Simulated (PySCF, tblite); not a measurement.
**C₃H₁₃Ge₂NO₂: geometry, infrared bands and NMR shifts**

What infrared bands and NMR shifts should C₃H₁₃Ge₂NO₂ (`CO[CH2][Ge@H]([NH][GeH3])[O]C`) show?

Programs: tblite 0.8.0 and PySCF 2.14.0, with density-fitted response routines of our own. Each step states its level of theory. These are calculated values for one molecule in the gas phase, unless marked as measured. Atoms are numbered from 0 throughout.

### 1 The starting structure

21 atoms, charge 0, multiplicity 1; geometry from: force field or distance geometry start.

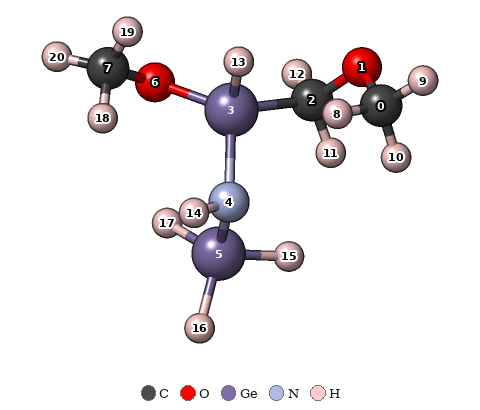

The starting geometry (carbon dark grey, oxygen red, germanium purple, nitrogen light blue, hydrogen pink), atoms numbered; sticks join atoms by distance.

### 2 Relaxing the molecule with GFN2-xTB

What the job is given:

```
{"job": {"kind": "relax", "xc": "GFN2-xTB", "basis": "xTB"}, "charge": 0, "multiplicity": 1}
C      2.772000    -0.197900     0.579100
O      2.541300     0.066400    -0.788400
C      1.308200    -0.374600    -1.157600
Ge    -0.041600     0.595500    -0.098500
N     -0.681300    -0.646600     1.134500
Ge    -1.460500    -2.051100     0.214700
O     -1.335400     1.265500    -1.134600
C     -1.933300     2.288900    -0.391600
H      2.030300     0.309100     1.235600
H      3.786500     0.120900     0.893300
H      2.611600    -1.306900     0.701500
H      1.226900    -1.469500    -0.914100
H      1.087200    -0.249900    -2.231600
H      0.614900     1.841900     0.587700
H     -1.281100    -0.221600     1.872800
H     -0.323000    -2.953300    -0.352200
H     -2.280800    -2.914300     1.220100
H     -2.309800    -1.604300    -0.991500
H     -2.305400     1.785400     0.551800
H     -1.211600     3.043800    -0.032900
H     -2.823900     2.689600    -0.898800
```

On the command line:

```
OMP_NUM_THREADS=1 python probes_run.py task.json out
```

The driver reads the jobs from task.json and runs them one after another.

Standard output:

```text
step      E/eV     max force
  0    -759.96499    1.875
  1    -760.14701    0.669
  2    -760.22311    0.727
  3    -760.29293    0.669
  4    -760.33773    0.486
  5    -760.36766    0.376
  6    -760.39391    0.379
  7    -760.42564    0.517
  8    -760.46375    0.551
  9    -760.50061    0.475
 10    -760.52705    0.338
 11    -760.54425    0.307
 12    -760.55900    0.290
 13    -760.57390    0.272
 14    -760.58772    0.276
 15    -760.60046    0.265
 16    -760.61217    0.227
 17    -760.62257    0.262
 18    -760.63171    0.260
 19    -760.63954    0.223
 20    -760.64699    0.212
 21    -760.65540    0.212
 22    -760.66434    0.282
 23    -760.67264    0.300
 24    -760.68086    0.244
 25    -760.68990    0.230
 26    -760.69948    0.231
 27    -760.70893    0.215
 28    -760.71710    0.204
 29    -760.72415    0.204
 30    -760.73175    0.248
 31    -760.74043    0.309
 32    -760.74829    0.280
 33    -760.75407    0.155
 34    -760.75832    0.152
 35    -760.76250    0.159
 36    -760.76808    0.231
 37    -760.77407    0.187
 38    -760.77894    0.173
 39    -760.78252    0.130
 40    -760.78513    0.206
 41    -760.78837    0.199
 42    -760.79247    0.119
 43    -760.79518    0.102
 44    -760.79737    0.111
 45    -760.79956    0.109
 46    -760.80152    0.088
 47    -760.80295    0.083
 48    -760.80405    0.080
 49    -760.80512    0.075
 50    -760.80627    0.077
 51    -760.80741    0.088
 52    -760.80834    0.067
 53    -760.80906    0.056
 54    -760.80974    0.054
 55    -760.81059    0.088
 56    -760.81167    0.115
 57    -760.81277    0.092
 58    -760.81357    0.057
 59    -760.81411    0.052
 60    -760.81458    0.073
 61    -760.81508    0.088
 62    -760.81560    0.063
 63    -760.81607    0.052
 64    -760.81652    0.053
 65    -760.81702    0.065
 66    -760.81743    0.049
 67    -760.81775    0.042
 68    -760.81811    0.045
 69    -760.81866    0.074
 70    -760.81950    0.104
 71    -760.82050    0.098
 72    -760.82138    0.053
 73    -760.82204    0.053
 74    -760.82254    0.058
 75    -760.82299    0.053
 76    -760.82343    0.043
 77    -760.82391    0.057
 78    -760.82458    0.083
 79    -760.82557    0.093
 80    -760.82680    0.112
 81    -760.82818    0.081
 82    -760.82899    0.045
 83    -760.82951    0.046
 84    -760.83019    0.059
 85    -760.83112    0.077
 86    -760.83208    0.064
 87    -760.83288    0.061
 88    -760.83344    0.050
 89    -760.83400    0.051
 90    -760.83452    0.049
 91    -760.83491    0.040
 92    -760.83521    0.038
 93    -760.83543    0.038
 94    -760.83569    0.036
 95    -760.83607    0.048
 96    -760.83664    0.056
 97    -760.83739    0.064
 98    -760.83810    0.056
 99    -760.83865    0.052
100    -760.83914    0.059
101    -760.83976    0.062
102    -760.84100    0.069
103    -760.84184    0.055
104    -760.84266    0.068
105    -760.84329    0.055
106    -760.84406    0.065
107    -760.84488    0.112
108    -760.84561    0.071
109    -760.84640    0.045
110    -760.84695    0.043
111    -760.84727    0.053
112    -760.84782    0.056
113    -760.84820    0.043
114    -760.84844    0.030
115    -760.84855    0.029
116    -760.84865    0.027
117    -760.84877    0.023
118    -760.84886    0.019
119    -760.84893    0.016
120    -760.84898    0.016
121    -760.84904    0.016
122    -760.84912    0.021
123    -760.84922    0.021
124    -760.84932    0.023
125    -760.84943    0.025
126    -760.84958    0.029
127    -760.84980    0.043
128    -760.85007    0.039
129    -760.85032    0.039
130    -760.85056    0.042
131    -760.85087    0.045
132    -760.85137    0.070
133    -760.85209    0.071
134    -760.85285    0.075
135    -760.85343    0.057
136    -760.85380    0.050
137    -760.85408    0.048
138    -760.85441    0.039
139    -760.85468    0.043
140    -760.85496    0.044
141    -760.85525    0.049
142    -760.85564    0.047
143    -760.85587    0.044
144    -760.85615    0.029
145    -760.85635    0.026
146    -760.85655    0.023
147    -760.85671    0.036
148    -760.85686    0.034
149    -760.85702    0.034
150    -760.85725    0.030
151    -760.85748    0.027
152    -760.85766    0.027
153    -760.85781    0.020
154    -760.85791    0.021
155    -760.85798    0.019
156    -760.85804    0.017
157    -760.85810    0.022
158    -760.85815    0.018
159    -760.85819    0.013
160    -760.85822    0.012
161    -760.85824    0.009
```

Along the way: (not every step is listed)

| step | energy from step 0 (eV) | largest force (eV/Å) |
| --- | --- | --- |
| 0 | 0.0000 | 1.8749 |
| 1 | -0.1820 | 0.6695 |
| 2 | -0.2581 | 0.7270 |
| 3 | -0.3279 | 0.6686 |
| 4 | -0.3727 | 0.4855 |
| 5 | -0.4027 | 0.3757 |
| 6 | -0.4289 | 0.3791 |
| 7 | -0.4607 | 0.5168 |
| 8 | -0.4988 | 0.5512 |
| 22 | -0.6994 | 0.2821 |
| 36 | -0.8031 | 0.2312 |
| 50 | -0.8413 | 0.0775 |
| 64 | -0.8515 | 0.0532 |
| 78 | -0.8596 | 0.0830 |
| 92 | -0.8702 | 0.0384 |
| 106 | -0.8791 | 0.0650 |
| 120 | -0.8840 | 0.0161 |
| 134 | -0.8879 | 0.0746 |
| 148 | -0.8919 | 0.0340 |
| 156 | -0.8931 | 0.0170 |
| 157 | -0.8931 | 0.0220 |
| 158 | -0.8932 | 0.0177 |
| 159 | -0.8932 | 0.0135 |
| 160 | -0.8932 | 0.0121 |
| 161 | -0.8933 | 0.0090 |

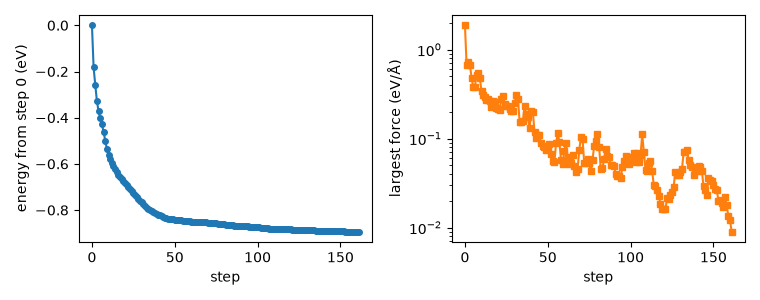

Energy and largest force along the relaxation.

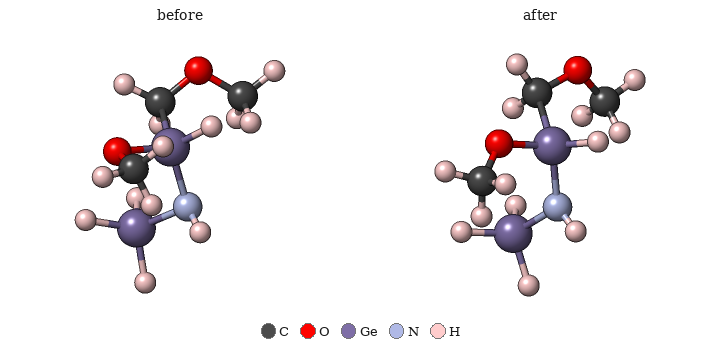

The geometry before (left) and after (right).

Distances of close pairs at the start and the end, largest changes first:

| bond | before (Å) | after (Å) | change (Å) |
| --- | --- | --- | --- |
| Ge5–H15 | 1.559 | 1.498 | -0.061 |
| Ge5–H16 | 1.558 | 1.498 | -0.060 |
| O1–C2 | 1.361 | 1.398 | +0.038 |
| Ge5–H17 | 1.541 | 1.504 | -0.038 |
| N4–Ge5 | 1.851 | 1.814 | -0.037 |
| Ge3–H13 | 1.567 | 1.530 | -0.037 |
| C7–H18 | 1.132 | 1.096 | -0.036 |
| N4–H14 | 1.042 | 1.009 | -0.033 |

The final coordinates are the input of the step that follows.

### 3 Vibrational analysis with GFN2-xTB

What the job is given:

```
{"job": {"kind": "ir", "xc": "GFN2-xTB", "basis": "xTB"}, "charge": 0, "multiplicity": 1}
C      2.915511    -0.859460     0.437645
O      2.813576     0.103293    -0.578348
C      1.518554     0.220700    -1.092925
Ge     0.158156     0.942501     0.182711
N     -0.688942    -0.363824     1.171222
Ge    -1.440174    -1.863427     0.481322
O     -0.996510     1.669896    -0.953978
C     -2.338444     1.993643    -0.677994
H      2.287350    -0.591564     1.297050
H      3.960267    -0.887655     0.740671
H      2.608468    -1.848510     0.074710
H      1.156183    -0.748004    -1.470583
H      1.578897     0.912500    -1.933928
H      0.581136     1.979877     1.225299
H     -1.133697    -0.020600     2.009405
H     -0.332745    -2.746111    -0.005998
H     -2.176303    -2.512211     1.613407
H     -2.384179    -1.604861    -0.660406
H     -2.860652     1.158689    -0.197514
H     -2.412858     2.870988    -0.030830
H     -2.822515     2.211083    -1.631409
```

Standard output:

```text
mode    cm-1     km/mol
  1      30.6      0.51
  2      47.1      0.73
  3      53.9      0.59
  4      72.0      2.19
  5      87.9      2.73
  6      97.1      3.83
  7     110.6      4.87
  8     120.9      0.81
  9     160.0      9.96
 10     164.8      3.38
 11     210.7      9.11
 12     254.8     40.53
 13     281.5      7.12
 14     298.7     53.35
 15     417.6      5.85
 16     445.8      3.35
 17     464.4    133.90
 18     559.2     84.19
 19     567.6     31.58
 20     584.8     66.78
 21     618.7    264.67
 22     658.3    371.02
 23     715.5    256.51
 24     785.8     47.14
 25     797.3    109.76
 26     812.1    172.63
 27     852.2    124.06
 28     957.4     32.79
 29    1054.4    165.52
 30    1088.0     84.47
 31    1103.8     27.23
 32    1130.5     23.86
 33    1131.5     39.92
 34    1133.8      3.51
 35    1139.9      5.14
 36    1237.6     25.04
 37    1243.8     29.30
 38    1403.4      0.09
 39    1413.2      0.79
 40    1420.9      1.03
 41    1461.8      8.15
 42    1477.7      6.12
 43    1481.6      2.13
 44    1485.8      1.20
 45    1767.8    473.89
 46    1934.9    179.34
 47    2000.6    460.28
 48    2042.8    480.57
 49    2823.4     62.78
 50    2886.3     56.48
 51    2899.8     56.41
 52    2908.8     43.05
 53    2942.0     43.35
 54    2972.7     19.95
 55    2975.8     30.43
 56    3028.0     17.85
 57    3419.2      0.79
```

Which atoms move in the most intense modes:

| cm⁻¹ | km/mol | atoms |
| --- | --- | --- |
| 619 | 264.7 | H13 59 % |
| 658 | 371.0 | H13 39 %, N4 26 %, H15 10 % |
| 716 | 256.5 | N4 45 %, H13 27 % |
| 812 | 172.6 | H16 54 %, H17 29 %, H15 12 % |
| 1768 | 473.9 | H13 98 % |
| 1935 | 179.3 | H17 66 %, H16 20 %, H15 14 % |
| 2001 | 460.3 | H15 43 %, H17 32 %, H16 24 % |
| 2043 | 480.6 | H16 55 %, H15 42 % |

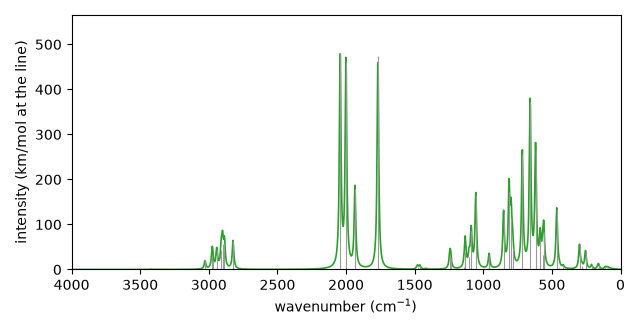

The infrared spectrum from these modes, unscaled. Lines are broadened to a width of 14 cm⁻¹ (Lorentzian).

### 4 Shielding tensors: PBE0/pcSseg-1

The job, as its differences from that of step 3:

```diff
@@ -1,2 +1,2 @@
-{"job": {"kind": "ir", "xc": "GFN2-xTB", "basis": "xTB"}, "charge": 0, "multiplicity": 1}
+{"job": {"kind": "nmr", "xc": "PBE0", "basis": "pcSseg-1"}, "charge": 0, "multiplicity": 1}
 C      2.915511    -0.859460     0.437645
```

Level: GIAO PBE0/pcSseg-1 NMR shielding, non-relativistic, gas phase.

Standard output:

```text
coarse grid: 77992 points
cycle   1  E = -4479.7415833195  dE = -5.783e-01  |g| = 1.496e+00  |ddm| = 4.178e+00
cycle   2  E = -4479.4222774036  dE =  3.193e-01  |g| = 1.946e+00  |ddm| = 2.202e+00
cycle   3  E = -4479.9563034281  dE = -5.340e-01  |g| = 3.115e-01  |ddm| = 1.633e+00
cycle   4  E = -4479.9717545619  dE = -1.545e-02  |g| = 1.009e-01  |ddm| = 2.496e-01
cycle   5  E = -4479.9729077079  dE = -1.153e-03  |g| = 2.909e-02  |ddm| = 8.017e-02
cycle   6  E = -4479.9730645302  dE = -1.568e-04  |g| = 8.673e-03  |ddm| = 2.645e-02
cycle   7  E = -4479.9730776414  dE = -1.311e-05  |g| = 1.490e-03  |ddm| = 7.401e-03
cycle   8  E = -4479.9730780586  dE = -4.171e-07  |g| = 6.896e-04  |ddm| = 1.806e-03
final grid: 162944 points
cycle   9  E = -4479.9730572374  dE =  7.612e-09  |g| = 1.042e-03  |ddm| = 2.389e-03
cycle  10  E = -4479.9730568735  dE =  3.639e-07  |g| = 1.712e-03  |ddm| = 2.077e-03
cycle  11  E = -4479.9730574475  dE = -5.740e-07  |g| = 9.011e-05  |ddm| = 1.309e-03
cycle  12  E = -4479.9730574491  dE = -1.573e-09  |g| = 1.715e-05  |ddm| = 7.311e-05
cycle  13  E = -4479.9730574492  dE = -6.366e-11  |g| = 8.521e-06  |ddm| = 1.967e-05
converged SCF energy = -4479.9730574492

GIAO shielding tensors (ppm)
atom      isotropic    diamagn.    paramagn.     s11        s22        s33       span
  0 C      123.822     248.351    -124.529     93.871     96.475    181.121     87.250
  1 O      330.010     392.441     -62.430    307.348    323.374    359.308     51.960
  2 C      118.861     251.924    -133.063     76.321     98.844    181.419    105.098
  3 Ge    1303.604    2758.700   -1455.097   1213.750   1320.783   1376.278    162.528
  4 N      255.216     331.385     -76.169    233.383    242.278    289.986     56.603
  5 Ge    1480.715    2757.028   -1276.313   1338.946   1442.717   1660.483    321.537
  6 O      317.142     405.393     -88.251    264.158    316.413    370.855    106.698
  7 C      133.130     242.105    -108.975    103.718    111.401    184.270     80.552
  8 H       28.102      31.810      -3.708     23.871     29.059     31.376      7.505
  9 H       27.938      28.051      -0.113     23.618     25.647     34.548     10.930
 10 H       28.354      30.587      -2.233     24.535     27.384     33.142      8.607
 11 H       27.684      33.584      -5.900     22.657     29.877     30.520      7.863
 12 H       27.506      31.059      -3.553     21.946     29.042     31.530      9.584
 13 H       25.989      30.167      -4.178     19.514     20.906     37.547     18.033
 14 H       31.366      34.698      -3.332     21.590     28.143     44.365     22.776
 15 H       27.034      30.707      -3.673     19.262     23.846     37.994     18.732
 16 H       27.237      29.059      -1.821     20.269     22.326     39.117     18.847
 17 H       26.947      30.270      -3.323     19.144     23.599     38.097     18.953
 18 H       27.924      30.646      -2.722     22.230     27.724     33.819     11.588
 19 H       28.238      28.460      -0.223     23.768     25.211     35.734     11.966
 20 H       27.756      28.218      -0.462     23.259     24.932     35.079     11.820
```

It took 2.1 min on 1 thread of Arm Neoverse N1, shared host; peak memory 1.2 GiB.

The references, computed at this level on geometries of the same kind, shield at (ppm): 1H TMS 31.72, 13C TMS 186.9, 15N NH3 267.7, 17O H2O 336.1, 73Ge GeMe4 1331. Their shielding less the atom's gives the shift. The references are single molecules in the gas phase, so shifts against H2O, NH3, PH3, H3PO4 or CFCl3 are not on the usual liquid scales and can be off by tens of ppm. Atoms listed in one row are averaged.

| atoms | environment | σ (ppm) | δ (ppm) |
| --- | --- | --- | --- |
| C2 | sp3 CH2 bonded to Ge and O | 118.9 | 68.1 |
| C0 | methyl carbon bonded to O | 123.8 | 63.1 |
| C7 | methyl carbon bonded to O | 133.1 | 53.8 |
| H13 | hydrogen on a germanium bonded to C, N, O | 25.99 | 5.73 |
| H15, H16, H17 | hydrogen on a germanium bonded to N | 27.07 | 4.64 |
| H12 | hydrogen on an sp3 CH2 bonded to Ge and O | 27.51 | 4.21 |
| H11 | hydrogen on an sp3 CH2 bonded to Ge and O | 27.68 | 4.03 |
| H18, H19, H20 | hydrogen on a methyl carbon bonded to O | 27.97 | 3.74 |
| H8, H9, H10 | hydrogen on a methyl carbon bonded to O | 28.13 | 3.59 |
| H14 | hydrogen on a nitrogen bonded to 2 Ge | 31.37 | 0.35 |
| O6 | oxygen bonded to C, Ge | 317.1 | 18.9 |
| O1 | ether oxygen | 330.0 | 6.1 |
| Ge3 | germanium bonded to C, N, O, H | 1304 | 27 |
| Ge5 | germanium bonded to N, 3 H | 1481 | -150 |
| N4 | nitrogen bonded to 2 Ge, H | 255.2 | 12.5 |

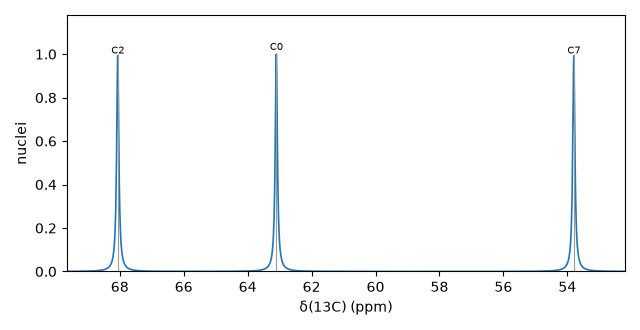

13C lines at the computed shifts, without couplings. Lines are broadened to a width of 0.08 ppm (Lorentzian).

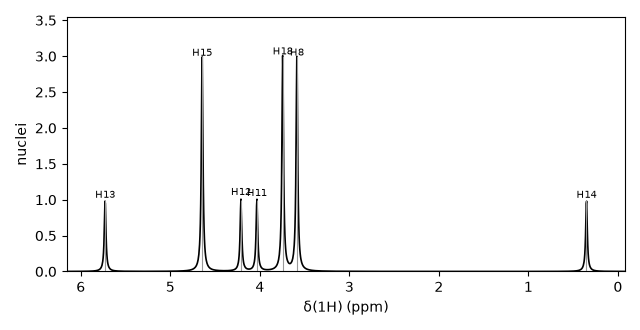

1H lines at the computed shifts, without couplings. Lines are broadened to a width of 0.02 ppm (Lorentzian).

The run also stored atomic charges by several schemes (e):

| atoms | Mulliken | IAO | Hirshfeld | ESP fit |
| --- | --- | --- | --- | --- |
| C0 | -0.04 | -0.20 | -0.04 | -0.11 |
| O1 | -0.50 | -0.38 | -0.15 | -0.28 |
| C2 | -0.17 | -0.29 | -0.07 | -0.28 |
| Ge3 | 1.00 | 1.02 | 0.46 | 0.78 |
| N4 | -0.97 | -0.88 | -0.34 | -0.80 |
| Ge5 | 0.42 | 0.62 | 0.34 | 0.38 |
| O6 | -0.74 | -0.63 | -0.26 | -0.46 |
| C7 | 0.00 | -0.19 | -0.05 | -0.13 |

ESP fit charges:

C0 -0.11; O1 -0.28; C2 -0.28; Ge3 0.78; N4 -0.80; Ge5 0.38; O6 -0.46; C7 -0.13; H8 0.07; H9 0.11; H10 0.10; H11 0.16; H12 0.15; H13 -0.11; H14 0.36; H15 -0.07; H16 -0.06; H17 -0.07; H18 0.09; H19 0.08; H20 0.11

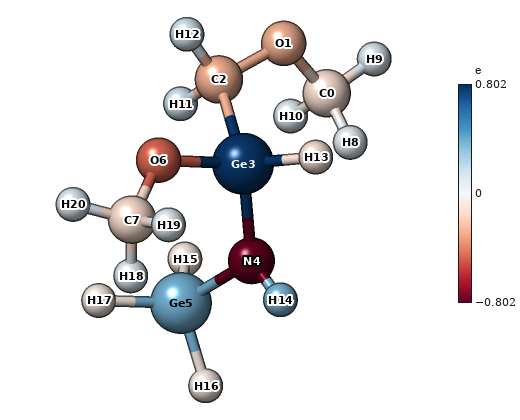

ESP fit charges, as colours on the atoms.

Mayer bond orders: C0–O1 0.93, O1–C2 0.92, C2–Ge3 0.95, Ge3–N4 0.80, N4–Ge5 0.88, Ge3–O6 0.80, O6–C7 0.93.

### 5 Outcome

| quantity | value |
| --- | --- |
| strongest single infrared mode (GFN2-xTB) | 2043 cm⁻¹, 481 km/mol |
| zero-point energy (GFN2-xTB) | 94.7 kcal/mol |
| 13C shifts against TMS (PBE0/pcSseg-1) | 68.1, 63.1, 53.8 ppm |
| 1H shifts against TMS (PBE0/pcSseg-1, means over atoms taken as alike) | 5.73, 4.64, 4.21, 4.03, 3.74, 3.59, 0.35 ppm |
| 17O shifts against H2O (PBE0/pcSseg-1) | 18.9, 6.1 ppm |
| 73Ge shifts against GeMe4 (PBE0/pcSseg-1) | 27, -150 ppm |
| 15N shifts against NH3 (PBE0/pcSseg-1) | 12.5 ppm |

**Reading.** Over 161 steps the energy fell by 0.893 eV; of the close pairs, Ge5–H15 changed most, 1.559 to 1.498 Å. No mode is imaginary among the 57: a minimum at this level. The strongest single mode, at 2043 cm⁻¹, moves mainly H16 and H15. GFN2-xTB is a fitted tight-binding method: band positions and strengths are rough. Its intensities can rank the bands wrongly. C2 (sp3 CH2 bonded to Ge and O) lies farthest downfield among carbon, at 68.1 ppm; pulled downfield by the heteroatom. At PBE0/pcSseg-1: The largest span, 322 ppm, is at Ge5, where the paramagnetic term is -1276 ppm. Spin-orbit coupling is left out, which matters for shieldings and couplings at and beside the heavy atoms.
